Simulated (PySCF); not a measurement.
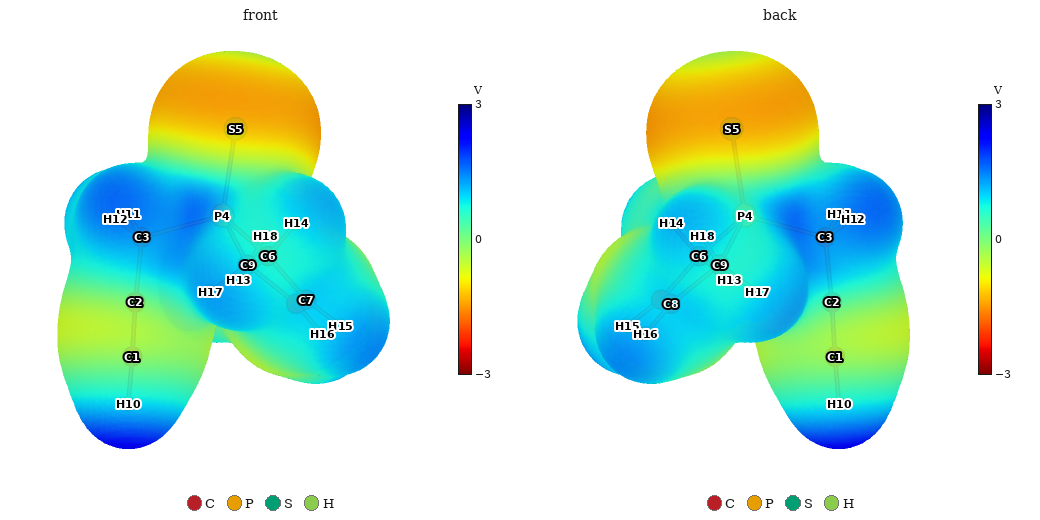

Figure. C7H9PS (SMILES C#CCP1(=S)CC=CC1). The molecular electrostatic potential painted on the density surface at 0.004 e/bohr³, seen from the front and from behind; the colour scale runs from red (negative) to blue (positive).

Geometry: GFN2-xTB.

The calculation used PySCF, PBE0/pcSseg-1, SCF density, gas phase, non-relativistic.

```yaml
atoms:
  - { symbol: C, position_ang: [2.0551, 1.8539, -0.3620] }
  - { symbol: C, position_ang: [1.9722, 0.6765, -0.1592] }
  - { symbol: C, position_ang: [1.8070, -0.7331, 0.0786] }
  - { symbol: P, position_ang: [0.0133, -1.2213, 0.0379] }
  - { symbol: S, position_ang: [-0.3033, -3.1100, 0.3308] }
  - { symbol: C, position_ang: [-0.8496, -0.0304, 1.1678] }
  - { symbol: C, position_ang: [-1.7560, 0.7420, 0.2612] }
  - { symbol: C, position_ang: [-1.6662, 0.5265, -1.0399] }
  - { symbol: C, position_ang: [-0.6669, -0.4790, -1.5199] }
  - { symbol: H, position_ang: [2.1584, 2.8827, -0.5379] }
  - { symbol: H, position_ang: [2.1950, -1.0200, 1.0622] }
  - { symbol: H, position_ang: [2.3204, -1.3291, -0.6841] }
  - { symbol: H, position_ang: [-0.1337, 0.6255, 1.6717] }
  - { symbol: H, position_ang: [-1.4090, -0.5815, 1.9296] }
  - { symbol: H, position_ang: [-2.4513, 1.4407, 0.6997] }
  - { symbol: H, position_ang: [-2.2818, 1.0315, -1.7679] }
  - { symbol: H, position_ang: [0.1238, -0.0096, -2.1124] }
  - { symbol: H, position_ang: [-1.1361, -1.2589, -2.1269] }
```

### Describe the electrostatic potential map.

The most negative region (about −1.5 V) lies over S5, the most positive (about +2.3 V) over H10.

Run time: the PBE0/pcSseg-1 NMR shielding run behind this (18 atoms in its input) took 78 s of wall time on one thread of Arm Neoverse N1, with a peak memory of 1 GiB. The host was shared with other jobs, which can slow a run.
